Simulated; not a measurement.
**SiTe2 monolayer (2H) under biaxial strain in the plane of the sheet**

Wanted: the shifts of the zone-centre modes of SiTe2 monolayer (2H) with strain.

Main program and level: unnamed code; DFT PBE, scalar-relativistic, plane waves, PAW; PAW set soft_1.

### 1. Set-up

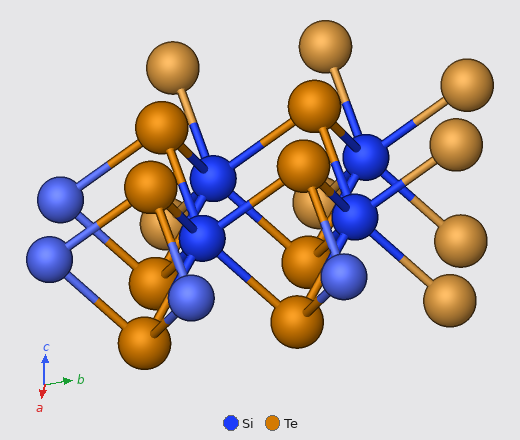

Start, viewed slightly off an axis; silicon blue, tellurium orange. 2×2×1 cells are drawn. Some periodic images of atoms are drawn too.

The cell holds 3 atoms: 1 Si and 2 Te. Cell: a = 3.680 Å, b = 3.680 Å, c = 31.000 Å, α = 90.0°, β = 90.0°, γ = 120.0°. Vacuum lies along c. The height across the vacuum is the one that the program set for its solve, not the one typed.

### 2. Relaxation

The cell and atoms are relaxed, since residual forces and stress would shift the frequencies. The program lengthens the typed cell of 20.0 Å along the normal to 31.0 Å, as its cut-off of the electrostatics needs, and moves no atom.

input.yaml reads:

```yaml
crystal:
  lattice:
    - [3.68, 0.0, 0.0]
    - [-1.84, 3.18697, 0.0]
    - [0.0, 0.0, 20.0]
  atoms:
    - { symbol: Si, position: [0.333333, 0.666667, 0.5] }
    - { symbol: Te, position: [0.666667, 0.333333, 0.59] }
    - { symbol: Te, position: [0.666667, 0.333333, 0.41] }
  periodic: [true, true, false]
kpoints:
  mp_grid: { grid: [15, 15, 1] }
hamiltonian:
  xc: pbe
  pseudopotentials: { kind: paw, paw: { folder: soft_1 } }
scf:
  occupations: { method: gaussian, width: 0.1 }
output:
  forces: true
  stress: true
  eigenvalues: true
  write_density: true
  write_potential: true
  elf: true
  volumetric_format: npy
relax:
  adjacent_minimum: "off"
  f_tol: 0.005
  max_steps: 80
  cell: { stress_2d_tol: 0.02 }
```

On the command line:

```
dft run input.yaml --threads 4 --pin off --max-ram 16384MiB --backend cpu --events-out ev --progress --plain --runs-dir out
```

Numbers of over 12 decimals in the logs are rounded to 6 here.

Output:

```text
Warning: crystal.periodic: the lattice vector that does not repeat stood 0.000° off the slab's normal, 20.000 Å along it as the deck builds it. The run solves the slab on a vector along the normal, 31.000 Å long, with every atom where it was (on the deck's vector they left 16.40 Å outside them, and the widest stretch free of ions among them is 1.80 Å). A fractional position that the run reports is one of the run's ce [...]
Warning: the atoms were moved onto the symmetric positions of the space group found under crystal.symmetry.tolerance 1.0e-5 (fractional; no operation is sought that the atoms, as they stand in a round, miss by more than twice it, and no atom is moved by as much as it), and the run uses the moved positions. Before a round's move an operation carried an atom to 4.91e-6 Å from where it should land, the largest such dist [...]
crystal.periodic: the lattice vector that does not repeat stood 0.000° off the slab's normal, 20.000 Å along it as the deck builds it. The run solves the slab on a vector along the normal, 31.000 Å long, with every atom where it was (on the deck's vector they left 16.40 Å outside them, and the widest stretch free of ions among them is 1.80 Å). A fractional position that the run reports is one of the run's cell, which [...]
Engine: dft, aarch64-unknown-linux-gnu
Pseudopotentials: kind: paw
Pseudopotential: Si, paw, valence charge 4, recommended cutoff 420 eV (normal), soft_1/Si.paw
Pseudopotential: Te, paw, valence charge 16, recommended cutoff 420 eV (normal), soft_1/Te.paw
Functional definition: PBE
  parameter kappa = 0.804
  parameter beta = 0.066725
  exchange = pbe_x(kappa = kappa, mu = beta*pi^2/3)
  correlation = pbe_c(beta = beta)
Crystal: 3 atoms, lattice volume = 363.570 Å³
Basis set: ecut = 420 eV, 7087 PW (Γ), exchange–correlation on 50×50×432 points (8 copies of the dense FFT grid, shifted against one another)
Bands: 22, of which v1, the nominal top of the filled ones, is band 18 counted from 1 (17 counted from 0)
Symmetry: 12 space group operations
Space group: P-6m2 (ITA 187), of the structure as read, at distance tolerance 7.1e-5 Å
k-points: 27 of 225 (time reversal used)
Non-local potential: Si, projectors of the file, l = 0: 2, l = 1: 2, l = 2: 1
Non-local potential: Te, projectors of the file, l = 0: 2, l = 1: 2, l = 2: 2, l = 3: 1
PAW form: soft (Blöchl's): semilocal exchange-correlation on the pseudo side does not see the compensation charge
PAW one-centre angular grid: Si, 110 points (default); XC on 64 Gauss nodes
PAW one-centre angular grid: Te, 590 points (default); XC on 64 Gauss nodes
Initial density: superposition of atomic densities (neutral atoms: chi_scale 0, normalization atom)
Initial wavefunctions: pseudopotential atomic-orbital guess
Functional: x = pbe(κ = 0.804, μ = 0.219515), c = pbe(β = 0.066725)
iter 1 solved again at ethr=1.27e-3 eV; its pass at ethr=3.10e-3 eV (dr2=4.58e-1 eV) is discarded
SCF iter   1: F=—  HF=-14595.047685 eV  |F-HF|=—  |Δ(HF+E_count)|=         —  Δρ=9.06e-3  dr2=4.72e-1  ethr=1.27e-3  ⟨swp⟩=1.9  Hψ=5822  notcnv=0
preconditioner: auto → LDOS  [metal: Δε(μ)=0.018 eV  Ē_g=7.955 eV  σ=0.100 eV  W_gap=0.10  n_scr=18 (ndim 8)  ℏωp=7.8 eV  f_vac=0.739  D(μ)=3.44/eV (n_scr^D=12)  β→1.0]
SCF iter   2: F=—  HF=-14594.971174 eV  |F-HF|=—  |Δ(HF+E_count)|=   7.65e-2  Δρ=2.41e-3  dr2=2.20e-2  ethr=1.27e-3  ⟨swp⟩=3.7  Hψ=1130  notcnv=0
SCF iter   3: F=—  HF=-14594.974478 eV  |F-HF|=—  |Δ(HF+E_count)|=   3.30e-3  Δρ=1.18e-3  dr2=1.41e-2  ethr=6.11e-5  ⟨swp⟩=3.0  Hψ=1422  notcnv=0
SCF iter   4: F=—  HF=-14594.972018 eV  |F-HF|=—  |Δ(HF+E_count)|=   2.46e-3  Δρ=3.06e-4  dr2=1.53e-3  ethr=3.91e-5  ⟨swp⟩=3.7  Hψ=1346  notcnv=0
SCF iter   5: F=—  HF=-14594.971839 eV  |F-HF|=—  |Δ(HF+E_count)|=   1.79e-4  Δρ=1.19e-4  dr2=1.96e-4  ethr=4.26e-6  ⟨swp⟩=2.1  Hψ=837  notcnv=0
SCF iter   6: F=—  HF=-14594.971804 eV  |F-HF|=—  |Δ(HF+E_count)|=   3.51e-5  Δρ=3.32e-5  dr2=8.37e-6  ethr=5.45e-7  ⟨swp⟩=3.9  Hψ=1409  notcnv=0
SCF iter   7: F=—  HF=-14594.971852 eV  |F-HF|=—  |Δ(HF+E_count)|=   4.79e-5  Δρ=8.13e-6  dr2=2.53e-7  ethr=2.33e-8  ⟨swp⟩=2.7  Hψ=1168  notcnv=0
SCF iter   8: F=-14594.971852 eV  HF=-14594.971852 eV  |F-HF|=4.85e-8  |Δ(HF+E_count)|=   2.30e-7  Δρ=1.76e-6  dr2=1.23e-8  ethr=2.78e-10  ⟨swp⟩=22.0  Hψ=6894  notcnv=0
SCF 1 converged in 8 iterations: F = -14594.971852 eV  dr2 = 1.23e-8
  Residual-converged pass: ⟨swp⟩=1.1  Hψ=704  notcnv=0  max |occ|·‖R‖ = 7.0e-9 eV (tolerance 1.0e-8 eV)  dr2=1.23e-8  dr2_onsite=6.47e-10  max |Δocc| = 1.2e-10
  greatest PAW one-centre occupation: 0.998 electrons in one spin orbital (limit 2), on the Te atom at site 2 (counted from 0), in its partial waves of l = 2
relax step   1: F+E_penalty+E_count = -14594.97185232 eV  Δ(F+E_penalty+E_count) = +0.000e0 eV  max|allowed force component| = 3.891e-1 eV/Å  Δτ_max = 0.0000 Å  P = -0.771 N/m  Ω = 363.570 Å³  fix = [c, alpha, beta]  reactions: c -0.000 N/m  (8 SCF iters, dr2 threshold 1.00e-7 eV, accepted)
Crystal: 3 atoms, lattice volume = 347.456 Å³
Basis set: ecut = 420 eV, 6691 PW (Γ), exchange–correlation on 50×50×432 points (8 copies of the dense FFT grid, shifted against one another)
Initial density: handed on by an earlier stage of this run
Initial wavefunctions: those handed on with the density
iter 1 solved again at ethr=7.55e-5 eV; its pass at ethr=3.10e-3 eV (dr2=2.72e-2 eV) is discarded
SCF iter   1: F=—  HF=-14595.024445 eV  |F-HF|=—  |Δ(HF+E_count)|=         —  Δρ=2.65e-3  dr2=2.94e-2  ethr=7.55e-5  ⟨swp⟩=3.0  Hψ=5145  notcnv=0
preconditioner: auto → LDOS  [metal: Δε(μ)=0.065 eV  Ē_g=7.776 eV  σ=0.100 eV  W_gap=0.36  n_scr=18 (ndim 8)  ℏωp=8.0 eV  f_vac=0.731  D(μ)=1.96/eV (n_scr^D=8)  β→1.0]
SCF iter   2: F=—  HF=-14595.023190 eV  |F-HF|=—  |Δ(HF+E_count)|=   1.26e-3  Δρ=1.33e-3  dr2=1.79e-2  ethr=7.55e-5  ⟨swp⟩=3.0  Hψ=1316  notcnv=0
SCF iter   3: F=—  HF=-14595.020402 eV  |F-HF|=—  |Δ(HF+E_count)|=   2.79e-3  Δρ=4.34e-4  dr2=1.43e-3  ethr=4.97e-5  ⟨swp⟩=3.4  Hψ=1410  notcnv=0
SCF iter   4: F=—  HF=-14595.020294 eV  |F-HF|=—  |Δ(HF+E_count)|=   1.08e-4  Δρ=1.06e-4  dr2=6.40e-5  ethr=3.97e-6  ⟨swp⟩=3.4  Hψ=1262  notcnv=0
SCF iter   5: F=—  HF=-14595.020333 eV  |F-HF|=—  |Δ(HF+E_count)|=   3.83e-5  Δρ=2.82e-5  dr2=3.20e-6  ethr=1.78e-7  ⟨swp⟩=3.1  Hψ=1255  notcnv=0
SCF iter   6: F=-14595.020334 eV  HF=-14595.020334 eV  |F-HF|=4.75e-9  |Δ(HF+E_count)|=   1.68e-6  Δρ=6.78e-6  dr2=1.77e-7  ethr=8.33e-10  ⟨swp⟩=18.3  Hψ=7410  notcnv=0
SCF 2 converged in 6 iterations: F = -14595.020334 eV  dr2 = 1.77e-7
[...]
SCF iter   1: F=—  HF=-14595.036830 eV  |F-HF|=—  |Δ(HF+E_count)|=         —  Δρ=7.77e-4  dr2=3.58e-3  ethr=8.27e-6  ⟨swp⟩=3.6  Hψ=4761  notcnv=0
preconditioner: auto → LDOS  [metal: Δε(μ)=0.033 eV  Ē_g=7.887 eV  σ=0.100 eV  W_gap=0.18  n_scr=18 (ndim 8)  ℏωp=8.0 eV  f_vac=0.735  D(μ)=2.21/eV (n_scr^D=10)  β→1.0]
SCF iter   2: F=—  HF=-14595.036254 eV  |F-HF|=—  |Δ(HF+E_count)|=   5.76e-4  Δρ=1.66e-4  dr2=1.07e-4  ethr=8.27e-6  ⟨swp⟩=2.9  Hψ=898  notcnv=0
SCF iter   3: F=—  HF=-14595.036354 eV  |F-HF|=—  |Δ(HF+E_count)|=   9.95e-5  Δρ=9.11e-5  dr2=3.92e-5  ethr=2.98e-7  ⟨swp⟩=3.0  Hψ=1298  notcnv=0
SCF iter   4: F=—  HF=-14595.036340 eV  |F-HF|=—  |Δ(HF+E_count)|=   1.31e-5  Δρ=2.15e-5  dr2=3.24e-6  ethr=1.09e-7  ⟨swp⟩=3.0  Hψ=1192  notcnv=0
SCF iter   5: F=-14595.036341 eV  HF=-14595.036341 eV  |F-HF|=2.93e-8  |Δ(HF+E_count)|=   9.90e-7  Δρ=6.29e-6  dr2=1.65e-7  ethr=8.33e-10  ⟨swp⟩=18.4  Hψ=7554  notcnv=0
SCF 3 converged in 5 iterations: F = -14595.036341 eV  dr2 = 1.65e-7
  greatest PAW one-centre occupation: 0.998 electrons in one spin orbital (limit 2), on the Te atom at site 1 (counted from 0), in its partial waves of l = 2
relax step   3: F+E_penalty+E_count = -14595.03634149 eV  Δ(F+E_penalty+E_count) = -1.601e-2 eV  max|allowed force component| = 9.471e-2 eV/Å  Δτ_max = 0.0372 Å  P = -0.320 N/m  Ω = 345.699 Å³  energy of the carried Pulay correction = +5.670e-4 eV  fix = [c, alpha, beta]  reactions: c -0.000 N/m  (5 SCF iters, dr2 threshold 3.00e-7 eV, accepted)
[...]
relax step   4: F+E_penalty+E_count = -14595.03823182 eV  Δ(F+E_penalty+E_count) = -1.890e-3 eV  max|allowed force component| = 3.762e-3 eV/Å  Δτ_max = 0.0163 Å  P = -0.050 N/m  Ω = 345.159 Å³  energy of the carried Pulay correction = +5.849e-4 eV  fix = [c, alpha, beta]  reactions: c -0.000 N/m  (5 SCF iters, dr2 threshold 3.00e-7 eV, accepted)
[...]
relax step   5: F+E_penalty+E_count = -14595.03824717 eV  Δ(F+E_penalty+E_count) = -1.536e-5 eV  max|allowed force component| = 1.332e-3 eV/Å  Δτ_max = 0.0002 Å  P = -0.032 N/m  Ω = 345.035 Å³  energy of the carried Pulay correction = +5.891e-4 eV  fix = [c, alpha, beta]  reactions: c -0.000 N/m  (4 SCF iters, dr2 threshold 3.41e-9 eV, accepted)
[...]
relax step   6: F+E_penalty+E_count = -14595.03826523 eV  Δ(F+E_penalty+E_count) = -1.806e-5 eV  max|allowed force component| = 6.347e-4 eV/Å  Δτ_max = 0.0004 Å  P = +0.001 N/m  Ω = 344.741 Å³  energy of the carried Pulay correction = +5.988e-4 eV  fix = [c, alpha, beta]  reactions: c +0.000 N/m  (4 SCF iters, dr2 threshold 1.40e-9 eV, accepted)
Basis set: ecut = 420 eV, 6625 PW (Γ), exchange–correlation on 48×48×432 points (8 copies of the dense FFT grid, shifted against one another)
Initial wavefunctions: pseudopotential atomic-orbital guess (no wavefunctions were taken with the density)
iter 1 solved again at ethr=7.97e-7 eV; its pass at ethr=3.10e-3 eV (dr2=2.87e-4 eV) is discarded
SCF iter   1: F=—  HF=-14595.037639 eV  |F-HF|=—  |Δ(HF+E_count)|=         —  Δρ=2.23e-5  dr2=4.27e-7  ethr=7.97e-7  ⟨swp⟩=5.5  Hψ=6958  notcnv=0
eigensolver tolerance schedule: the retry pair's looser diagonalisation over-reported the residual by 670.72 of it (diagonalisation noise at 0.21 of the residual, at the tolerance the schedule requests for it); recorded, not acted on — ethr = c·dr2/N_el stays at c = 1.0e-1
SCF iter   2: F=—  HF=-14595.037678 eV  |F-HF|=—  |Δ(HF+E_count)|=   3.93e-5  Δρ=7.56e-6  dr2=2.11e-7  ethr=1.19e-9  ⟨swp⟩=5.4  Hψ=2000  notcnv=0
SCF iter   3: F=—  HF=-14595.037678 eV  |F-HF|=—  |Δ(HF+E_count)|=   5.47e-8  Δρ=2.16e-6  dr2=3.48e-8  ethr=5.85e-10  ⟨swp⟩=2.6  Hψ=1159  notcnv=0
SCF iter   4: F=—  HF=-14595.037678 eV  |F-HF|=—  |Δ(HF+E_count)|=   1.67e-8  Δρ=6.10e-7  dr2=1.23e-9  ethr=9.66e-11  ⟨swp⟩=3.6  Hψ=1161  notcnv=0
SCF iter   5: F=—  HF=-14595.037678 eV  |F-HF|=—  |Δ(HF+E_count)|=  8.37e-11  Δρ=1.22e-7  dr2=1.15e-10  ethr=3.43e-12  ⟨swp⟩=3.2  Hψ=1292  notcnv=0
SCF iter   6: F=—  HF=-14595.037678 eV  |F-HF|=—  |Δ(HF+E_count)|=   1.95e-9  Δρ=3.42e-8  dr2=5.63e-12  ethr=1.00e-12  ⟨swp⟩=3.1  Hψ=1055  notcnv=0
SCF iter   7: F=-14595.037678 eV  HF=-14595.037678 eV  |F-HF|=8.73e-11  |Δ(HF+E_count)|=  3.42e-10  Δρ=7.60e-9  dr2=1.17e-13  ethr=1.00e-12  ⟨swp⟩=14.5  Hψ=4578  notcnv=0
SCF 7 converged in 7 iterations: F = -14595.037678 eV  dr2 = 1.17e-13
relax step   7: F+E_penalty+E_count = -14595.03767805 eV  Δ(F+E_penalty+E_count) = +5.872e-4 eV  max|allowed force component| = 5.396e-4 eV/Å  Δτ_max = 0.0000 Å  P = -0.000 N/m  Ω = 344.741 Å³  fix = [c, alpha, beta]  reactions: c -0.000 N/m  stress off target by 3.55e-4 N/m on what of the cell is left free  SCF on the basis re-selected at this cell (its energy is not comparable with the rows above)  (7 SCF iters)
basis re-selected at this cell: Δ(F+E_penalty+E_count) = +5.872e-4 eV, ΔP = -0.001 N/m vs the last step (what re-selecting the basis moved, of the pressure what is left beyond the Pulay correction that the steps carried, after the strain that the cell walked since its last selection, with what the two solves' SCF thresholds leave and, on support functions, any second-order correction that the steps lacked; it is no measure of the basis error at this ecutwfc). The dense FFT grid was sized anew with the basis: this SCF ran on 24×24×216 points, the steps before it on 25×25×216, so part of this shift can come from that change (see relax.cell in the input reference). [rest of the remark cut]
SCF converged after 7 iterations
Free energy (F): -14595.037678 eV
Harris-Foulkes:  -14595.037678 eV  (|F-HF|=8.73e-11)
Internal energy: -14595.027512 eV  (E = F + TS)
E sigma→0 (E₀):  -14595.032595 eV
Entropy (-TS):   -0.010166 eV (-3.389 meV/atom)
Fermi energy:    -4.853501 eV
--- Per-component energies (eV) ---
  E_band       = -991.591437
  E_kinetic    = 382.825690
  E_local      = -62424.914571  (includes V_loc(G=0)·N_el)
  E_nonlocal   = 152.420777
  E_hartree    = 30968.891956
  E_xc         = -300.898915
  E_vxc        = -250.791827  (∫ρ·V_xc dr)
  E_paw        = -9851.018507  (= ΣΔE_a)
  E_vpaw       = -788.915630  (= ΣTr[D̂ρ^β])
  E_aug_tail   = 0.000218  (compensation charges beyond the density's cutoff)
  E_ewald      = 26477.665841
  E_smearing   = -0.010166  (= −TS)
  E_closure    = -0.000000  (closes the sum)
  Σ components = -14595.037678   (vs F -14595.037678, Δ=0.00e0)
--- Forces (eV/Å), atoms counted from 1 ---
  atom   1  Si     0.00000000     0.00000000     0.00000000
  atom   2  Te    -0.00000000    -0.00000000    -0.00053960
  atom   3  Te    -0.00000000    -0.00000000     0.00053960
  max |Σ_I F_I| component: 6.48e-16 eV/Å
--- 2D stress c σ (N/m, compression-positive) ---
       -0.000355      -0.000000       0.000000
       -0.000000      -0.000355       0.000000
        0.000000       0.000000      -0.000000
  P = ½ c Tr σ = -0.0004 N/m
--- Band table (eV; the first three rows and the last of 27) ---
  k-point 0: bands = [... 14 lower, -4.3499, -4.3499, -3.6343, -3.1804, -3.1804, -1.3244, -1.3244, -0.8401]
  k-point 1: bands = [... 14 lower, -5.0999, -4.5157, -3.7022, -3.3056, -3.2913, -1.5199 (-1.5199°), -1.1726, -0.7009]
  k-point 2: bands = [... 14 lower, -6.3033, -4.9029, -4.7968, -3.5775, -3.1670, -1.9206, -0.8664, -0.4661]
  k-point 26: bands = [... 14 lower, -9.2604, -8.2120, -8.0528, -5.3005, -5.2470, -3.8358, -1.2062, 0.4512]
  ° read free of the cell's end (the report's vacuum.weakly_bound_levels)
--- Relaxed structure (6 steps of the walk, 6 accepted, 1 SCFs on fresh bases) ---
  F+E_penalty+E_count = -14595.03767805 eV   max|allowed force component| = 5.396e-4 eV/Å   (the final SCF, on the basis selected at the relaxed cell)
  cell:  # Å, volume = 344.7414 Å³
    - [3.583443, 0, 0]
    - [-1.791722, 3.103353, 0]
    - [0, 0, 31.0]
  atoms:
    - { symbol: Si, position: [0.333333, 0.666667, 0.322581] }
    - { symbol: Te, position: [0.666667, 0.333333, 0.383803] }
    - { symbol: Te, position: [0.666667, 0.333333, 0.261358] }
```

Elapsed: 37 s, on 4 threads of Arm Neoverse V2, shared host; peak memory 0.7 GiB.

Relaxation path:

```csv
step,energy less that of the first step (eV),largest force component (eV/Å),volume (Å³)
1,0.0000,0.3891,363.57
2,-0.0485,0.2732,347.46
3,-0.0645,0.0947,345.70
4,-0.0664,0.0038,345.16
5,-0.0664,0.0013,345.03
6,-0.0664,0.0006,344.74
7*,-0.0658,0.0005,344.74
```

Relaxation steps marked * repeat the geometry before them on a plane-wave basis chosen anew for their cell, so energy and pressure can jump there.

The run keeps the 12 symmetry operations that it works with, so distortions that break them were not tested.

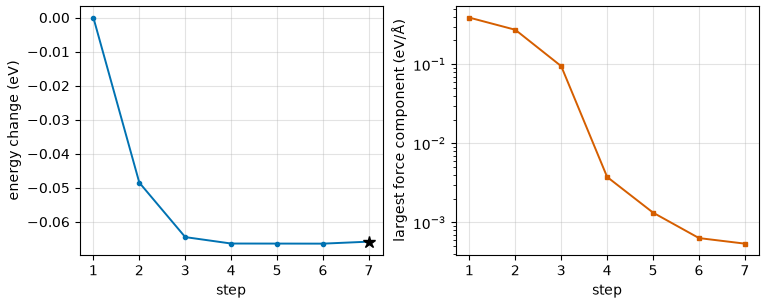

Energy and largest force along the relaxation. Stars mark steps on a basis chosen anew.

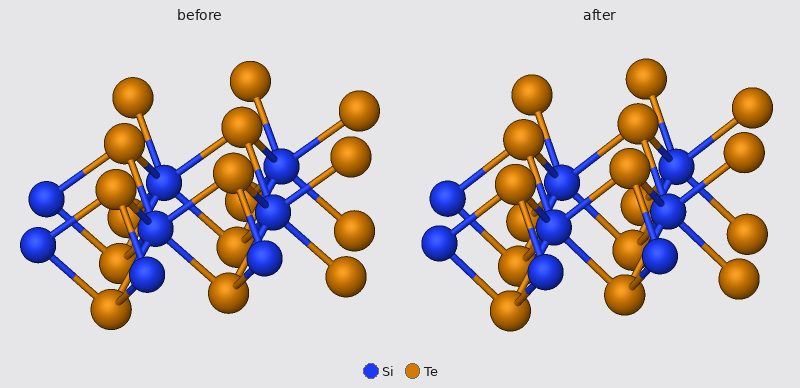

Before and after, at one scale.

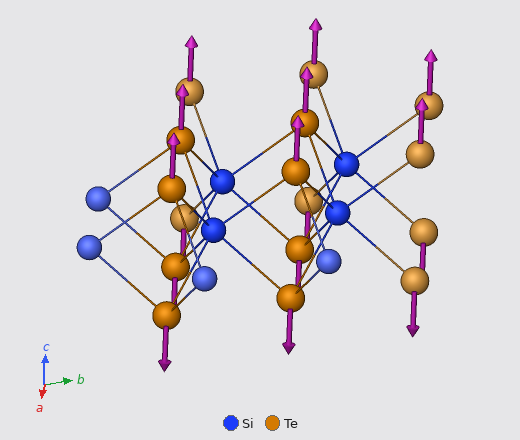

Displacements in the relaxation, exaggerated, measured against the changing cell; the longest in the cell stands for 0.10 Å. 2×2×1 cells are drawn. Some periodic images of atoms are drawn too.

```csv
cell as run,before,after,change
a (Å),3.680,3.583,-2.6 %
b (Å),3.680,3.583,-2.6 %
```

The atoms that moved most (Å, along periodic axes as changes of fractional coordinates times the final cell, across vacuum about the mean position):

```csv
atom,dx,dy,dz,length
Te2,0.000,0.000,0.098,0.098
Te3,0.000,0.000,-0.098,0.098
```

Final coordinates:

```xyz
3
Lattice="3.5834 0.0000 0.0000 -1.7917 3.1034 0.0000 0.0000 0.0000 31.0000" Properties=species:S:1:pos:R:3
Si    0.0000    2.0689   10.0000
Te    1.7917    1.0345   11.8979
Te    1.7917    1.0345    8.1021
```

Numbers from this step:

| Property | Result |
| --- | --- |
| gap on the k-mesh | 0 eV |
| area per atom | 3.707 Å² |

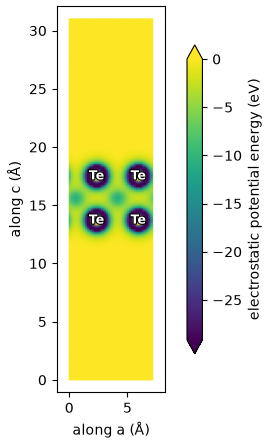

Electrostatic potential energy in the ac plane at fractional y = 0.333, with atoms of Te within 0.2 Å of it. With pseudopotentials it is smooth inside the atoms' cores, unlike the true potential.

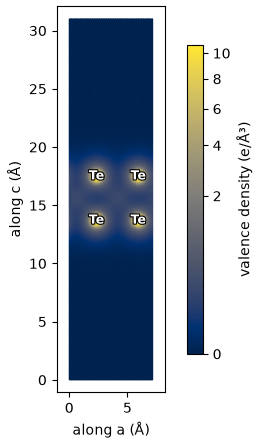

Valence density in the ac plane at fractional y = 0.333, with atoms of Te within 0.2 Å of it. It is the smooth field of the valence electrons, not physical close to the nuclei. The colour scale is stretched toward low values.

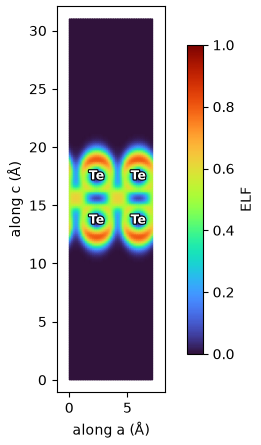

ELF in the ac plane at fractional y = 0.333, with atoms of Te within 0.2 Å of it. It is the smooth field of the valence electrons, not physical close to the nuclei.

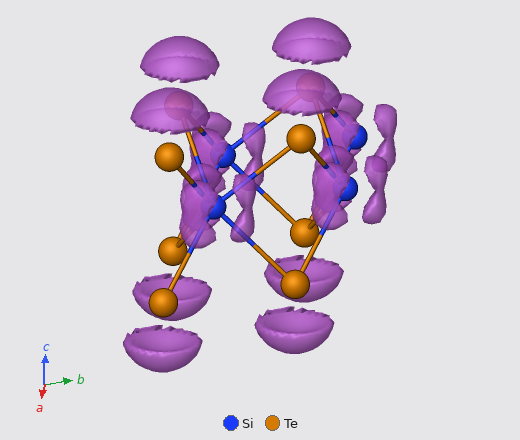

Surface of ELF = 0.72. 2×2×1 cells are drawn.

The relaxation ends with a largest force component of 5.4e-4 eV/Å.

(Part 1 of 3 ends here.)

[Logs are printed without paths, hosts, clocks, repeated set-up lines and the standing remarks that a program may print on its own settings, such as how far it seeks lower states.]

[Hosts, paths, dates, database ids (printed as entryN), source tags and the programs' standing remarks are cut or masked in the printed files.]
